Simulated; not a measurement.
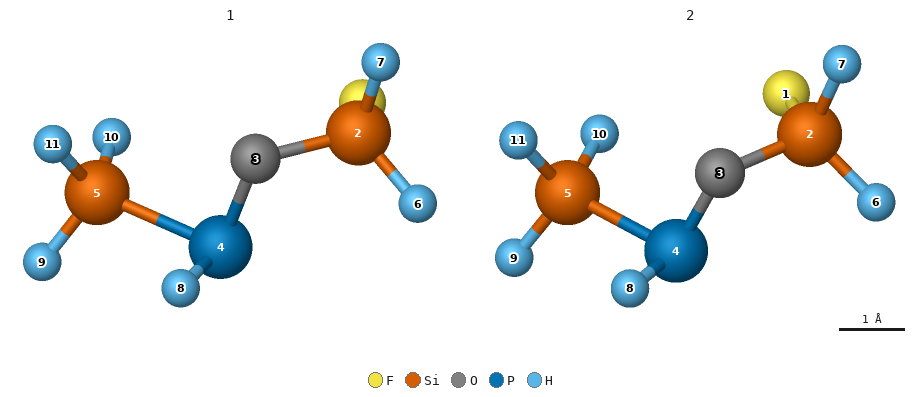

Two geometries of Si₂PH₆OF, drawn at one scale. One is the start of a relaxation, the other its converged end. A ball-and-stick model, seen from a free direction.

All numbers below come from RKS PBE0/STO-3G. (no spin polarisation; force threshold 0.015 eV/Å; at most 40 steps)

**Which geometry has the lower energy?**

Structure 1 is the relaxed one. The run was meant to prepare an end point of a later path (torsion) calculation, from a guessed geometry; whether the relaxed structure still is that end point isn't judged here. Over 15 accepted moves (17 points after the start) the energy falls by 0.787 eV. The largest force component goes from 5.2 to 0.006 eV/Å. The line search rejected the trial steps at points 9, 16 of the run, counted from 0. The atom that moves furthest after the best rigid fit is F1 (0.58 Å). By element the largest moves are F 0.58 Å, H 0.44 Å, P 0.35 Å, O 0.28 Å, Si 0.16 Å. Near-neighbour distances that change, for instance: O3–P4 1.581 → 1.750 Å, Si5–H10 1.521 → 1.443 Å, Si2–O3 1.652 → 1.705 Å, Si2–H7 1.501 → 1.448 Å. Bond angles that change, for instance: Si2–O3–P4 117.8° → 110.8°, O3–P4–H8 101.2° → 94.7°, O3–P4–Si5 104.4° → 98.2°. Among other motions, groups turn about O3–P4 by about 25°. Cost: 58 s on 1 thread of Arm Neoverse V1 (shared host), peak memory 0.15 GiB.

Limits of the set-up: STO-3G is a minimal basis, so the numbers are rough.
